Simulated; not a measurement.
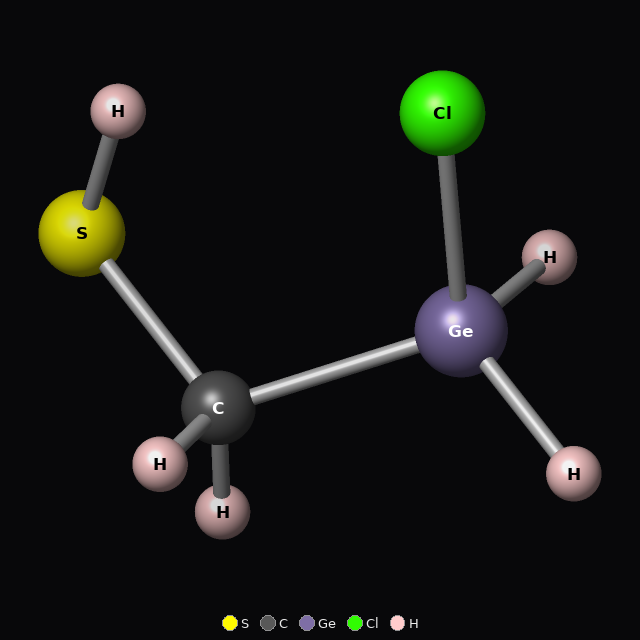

The structure as it stands in the input.

Input file:

```yaml
crystal:
  periodic: [false, false, false]
  atoms:
    - {symbol: S, position_ang: [0.415956, 1.827897, -0.898474]}
    - {symbol: C, position_ang: [0.933210, 0.209308, -0.289370]}
    - {symbol: Ge, position_ang: [-0.451461, -0.673205, 0.767608]}
    - {symbol: Cl, position_ang: [-2.164858, -0.878234, -0.537791]}
    - {symbol: H, position_ang: [-0.737634, 1.426290, -1.459276]}
    - {symbol: H, position_ang: [1.263041, -0.437835, -1.103400]}
    - {symbol: H, position_ang: [1.791070, 0.391232, 0.362774]}
    - {symbol: H, position_ang: [-0.063172, -2.100431, 1.187333]}
    - {symbol: H, position_ang: [-0.897752, 0.188881, 1.953396]}
basis:
  gaussian: {orbitals: def2-SVP}
hamiltonian: {xc: {name: revPBE}}
md: {timestep: 0.5 fs, n_steps: 20, ensemble: nvt_langevin, temperature: 500, initial_velocities: maxwell_boltzmann, friction: 0.01, seed: 598}
```

Command:

```sh
dft run in.yaml --threads 4 --pin off --events-out ev --progress --plain --max-ram 10444MiB
```

Output (its end):

```
mean field -80971.31761431 eV, -2975.6410379957 hartree, gradient 9.8e-6 eV, S^2 0.000000; 1 other end points of the search recorded, 0 dependent functions left out
the calculation of the forces begins
reference -80971.31765516 eV, -2975.6410394967 hartree; 38, 38 occupied and 69, 69 virtual orbitals, 1199 factors
md step    20: t =    10.00 fs  T =   227.2 K  F+E_penalty+E_count = -80971.31761431 eV  E_kin = 0.264264 eV  (26 SCF iters)
Total energy: -80971.31765516 eV, -2975.6410394967 hartree
Atom 0 at     0.401032     1.783355    -0.928525 Å, force     0.374101     0.832163    -0.230154 eV/Å
Atom 1 at     0.946201     0.181708    -0.303491 Å, force    -0.858109     0.439919     0.412349 eV/Å
Atom 2 at    -0.449568    -0.666520     0.751807 Å, force     1.258770    -0.335808     0.806053 eV/Å
Atom 3 at    -2.159190    -0.822147    -0.480528 Å, force    -1.322226    -0.086957    -0.680275 eV/Å
Atom 4 at    -0.715602     1.366100    -1.557817 Å, force    -0.339541    -0.189255    -0.161224 eV/Å
Atom 5 at     1.324477    -0.502067    -1.043773 Å, force     0.598339    -0.530388    -0.823830 eV/Å
Atom 6 at     1.685882     0.410752     0.457904 Å, force     0.861394     0.098300     0.303506 eV/Å
Atom 7 at     0.077856    -2.132746     0.950856 Å, force    -0.307394     0.132089     0.381710 eV/Å
Atom 8 at    -0.651625     0.272036     1.982759 Å, force    -0.265333    -0.360063    -0.008134 eV/Å
Dipole moment:     0.207498    -0.194708     0.175298 e Å
```

The run converged.

Time and hardware: the run behind this (9 atoms in its input) took 14 s on 4 threads (processor not recorded). The program was a development build.
